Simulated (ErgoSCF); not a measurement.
**One shape, several levels: BH2SF (SMILES FBS)**

We compute a comparison of 3 runs (HF/def2-SVP, HF/aug-cc-pVDZ, PBE0/def2-SVP) of BH2SF. 

The results are computed with ErgoSCF 3.8.

## 1. The system as given

The species is BH2SF (5 atoms), meant as a singlet with charge 0. As SMILES, `FBS`. The shape is that of a PBE0-D4/def2-TZVP optimisation. This is one conformer, not always the lowest.

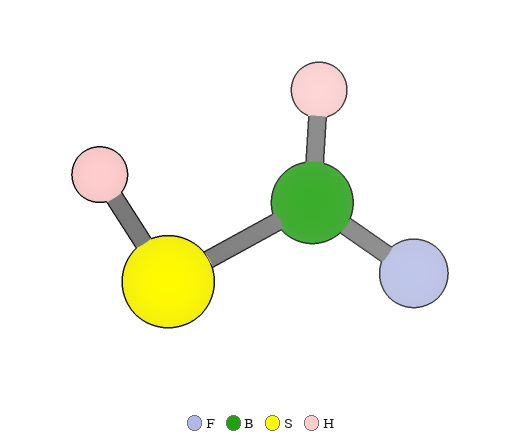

The structure, seen from a chosen angle (fluorine light blue, boron green, sulfur yellow, hydrogen pink).

## 2. A single-point energy at HF/def2-SVP (run 1)

molecule.xyz

```xyz
5

F     -1.119100    -0.905900    -1.069200
B     -0.412800    -0.339100    -0.106100
S      0.972400     0.698600    -0.579400
H     -0.712000    -0.530900     1.033700
H      1.321400     1.003700     0.679600
```

run.inp

```
set_nthreads(1)
molecule "molecule.xyz"
scf.max_number_of_iterations = 120
basis = "def2-SVP"
scf.use_diagonalization = 1
tmpdir = "."
spin_polarization = 0
scf.output_mulliken_pop = 1
run "HF"
```

The basis set def2-SVP is read from a file made from the Basis Set Exchange's data (not shown).

Launch:

```sh
$ ergo run.inp
```

Log:

```text
[...]
INSC SCF_general constructor, number of basis functions: 56
[...]
INSC Energy   1 =       -239.32765144818
[...]
INDE E_LUMO =          0.11938504739
[...]
INSC Energy  15 =       -522.67612823245  ( diff     -0.000000000002274 )
[...]
RESC CONVERGED after  15 iterations.
RESC FINAL ENERGY:       -522.67612823245
[...]
INSC SCF: dipole_moment_x [atomic units] =       0.20891154
INSC SCF: dipole_moment_y [atomic units] =       0.18051068
INSC SCF: dipole_moment_z [atomic units] =       0.69077547
[...]
```

Wall time 6.9 s (1 thread of Intel Xeon 6975P-C (Granite Rapids), shared host); peak memory 0.26 GiB.

## 3. The energy at HF/aug-cc-pVDZ (run 2)

job.ego

```
set_nthreads(1)
molecule_inline
F  -2.11479251 -1.71190290 -2.02049517
B  -0.78007894 -0.64080613 -0.20049994
S  1.83756968 1.32016267 -1.09490732
H  -1.34548500 -1.00325560 1.95340990
H  2.49708410 1.89671811 1.28425787
EOF
spin_polarization = 0
charge = 0
tmpdir = "."
scf.use_diagonalization = 1
scf.max_number_of_iterations = 120
scf.output_mulliken_pop = 1
basis = "aug-cc-pVDZ"
run "HF"
```

The basis set aug-cc-pVDZ is read from a file made from the Basis Set Exchange's data (not shown).

Launch:

```sh
$ ergo job.ego
```

Log:

```text
[...]
INSC SCF_general constructor, number of basis functions: 91
[...]
INSC Energy   1 =       -170.58737558667
[...]
INDE E_LUMO =          0.03759054159
[...]
INSC Energy  18 =       -522.91532123570  ( diff     -0.000000000007049 )
[...]
RESC CONVERGED after  18 iterations.
RESC FINAL ENERGY:       -522.91532123570
[...]
INSC SCF: dipole_moment_x [atomic units] =       0.20110885
INSC SCF: dipole_moment_y [atomic units] =       0.17307127
INSC SCF: dipole_moment_z [atomic units] =       0.64338311
[...]
```

Wall time 78 s (1 thread of Intel Xeon 6975P-C (Granite Rapids), shared host); peak memory 0.26 GiB.

## 4. A single-point energy at PBE0/def2-SVP (run 3)

input.ego

```
set_nthreads(1)
molecule_inline Angstrom
F       -1.119100      -0.905900      -1.069200
B       -0.412800      -0.339100      -0.106100
S        0.972400       0.698600      -0.579400
H       -0.712000      -0.530900       1.033700
H        1.321400       1.003700       0.679600
EOF
basis = "def2-SVP"
scf.use_diagonalization = 1
tmpdir = "."
XC.angint = 41
XC.sparse_mode = 0
XC.radint = 1e-11
scf.max_number_of_iterations = 120
scf.output_mulliken_pop = 1
run "PBE0"
```

The basis set def2-SVP is read from a file made from the Basis Set Exchange's data (not shown).

Launch:

```sh
$ ergo input.ego
```

Log:

```text
[...]
INDF Weighted mixed functional:
[...]
INSC Energy   1 =       -246.53966541034
[...]
INDE E_LUMO =         -0.01597925564
[...]
INSC Energy  17 =       -523.67167013659  ( diff     -0.000000000000909 )
[...]
RESC CONVERGED after  17 iterations.
RESC FINAL ENERGY:       -523.67167013659
[...]
INSC SCF: dipole_moment_x [atomic units] =       0.23699950
INSC SCF: dipole_moment_y [atomic units] =       0.19810827
INSC SCF: dipole_moment_z [atomic units] =       0.57157678
[...]
```

It took 12 s on 1 thread of Intel Xeon 6975P-C (Granite Rapids), shared host; peak memory 0.26 GiB.

## 5. Overview of the runs

```csv
run,level,integration grid,radint,energy (Eh),dipole moment (D),wall time
1,HF/def2-SVP,–,–,-522.676128,1.89,6.9 s
2,HF/aug-cc-pVDZ,–,–,-522.915321,1.77,78 s
3,PBE0/def2-SVP,Turbo,1e-11,-523.671670,1.65,12 s
```

## 6. What came out

| quantity | value |
| --- | --- |
| run 3: total energy | -523.67167 Eh |
| run 3: dipole moment | 1.65 D |

The dipole moment (its size) runs from 1.65 D (PBE0/def2-SVP) to 1.89 D (HF/def2-SVP). All runs together took 97 s, the longest 78 s.
